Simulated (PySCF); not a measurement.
C4H7O2P

The calculation's input:

```
{"job": {"kind": "nmr", "xc": "PBE0", "basis": "pcSseg-1"}, "charge": 0, "multiplicity": 1}
C      2.145276    -0.160029     1.475174
C      1.674737     0.312540     0.481451
C      1.059345     0.862219    -0.697261
P     -0.697722     0.314637    -0.837056
C     -1.487754     0.736054     0.754644
O     -1.381736     0.773700    -2.052808
O     -0.605746    -1.295907    -0.785188
H      2.575602    -0.571290     2.338606
H      1.576054     0.529847    -1.602156
H      1.066994     1.954442    -0.671913
H     -1.464419     1.813582     0.890448
H     -2.521827     0.402274     0.717102
H     -0.963816     0.245152     1.568144
H     -0.975666    -1.637669    -1.601354
```

Run with:

```sh
OMP_NUM_THREADS=1 python probes_run.py task.json out
```

Geometry: GFN2-xTB.

Theory: PBE0/pcSseg-1, SCF density, gas phase, non-relativistic (PySCF).

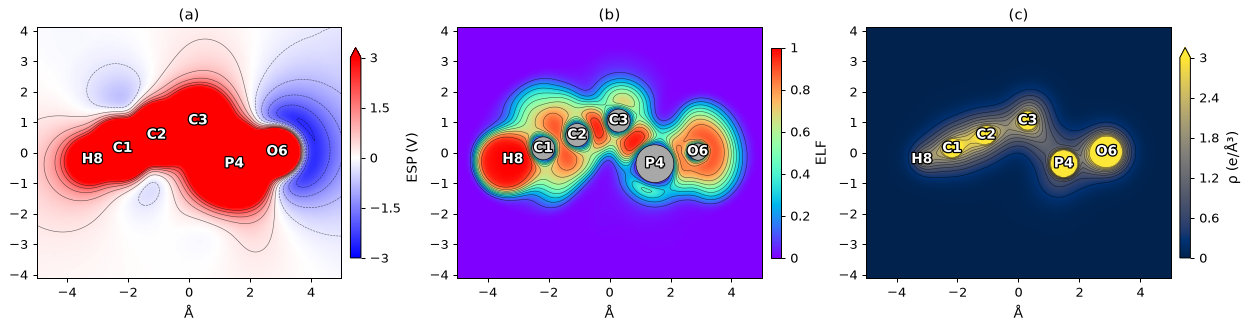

Figure 1. (a) molecular electrostatic potential; (b) electron localisation function; (c) electron density on the plane of atoms C2, C3 and P4. Grey discs cover the atomic cores in the ELF map.

Describe what can be read from this map.

Atoms in the plane: C, P, O and H.
C–C (1.20 Å): ρ at the midpoint is about 2.7 e/Å³; the ELF peaks at about 0.80 between the atoms; a short, multiple covalent bond.
P–O (1.47 Å): the density is about 1.9 e/Å³ at the midpoint; the ELF peaks at about 0.80 between the atoms (a short, strongly polar bond).
C–P (1.85 Å): the density is about 1.2 e/Å³ at the midpoint; the ELF peaks at about 0.95 between the atoms: a shared electron pair.
C–H (1.05 Å): ρ is about 2.1 e/Å³ halfway; the ELF climbs to about 1 towards the hydrogen, as it does in any bond to H (an ordinary covalent bond to hydrogen).
The ELF also peaks beside O6, away from the bonds: lone-pair regions.
In this plane, outside the dense part of the molecule, the potential is most negative (−2.5 V) near O6.

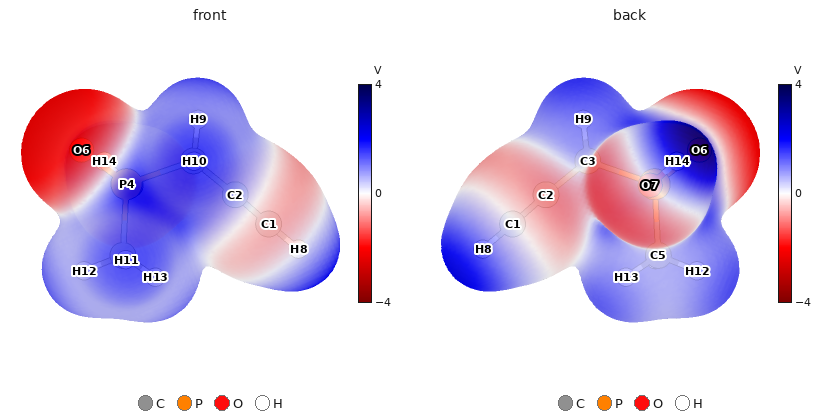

Figure 2. The molecular electrostatic potential painted on the density surface at 0.004 e/bohr³, seen from the front and from behind; red is negative and blue positive.

Which sites attract a positive test charge, and which a negative one?

A positive charge is drawn to the negative regions and a negative charge to the positive ones. The most negative region (about −2.3 V, or −53 kcal/mol for a unit charge) lies over O6, the most positive (about +3.3 V, or +76 kcal/mol for a unit charge) over H14. O6 is a likely acceptor of a hydrogen bond.

What dipole moment does the calculation give?

Its dipole moment is 2.16 D.

The PBE0/pcSseg-1 NMR shielding run behind this (14 atoms in its input) took 25 s (wall time) on one thread of Arm Neoverse V1, with a peak memory of 0.74 GiB. The host was shared with other jobs, which can slow a run.
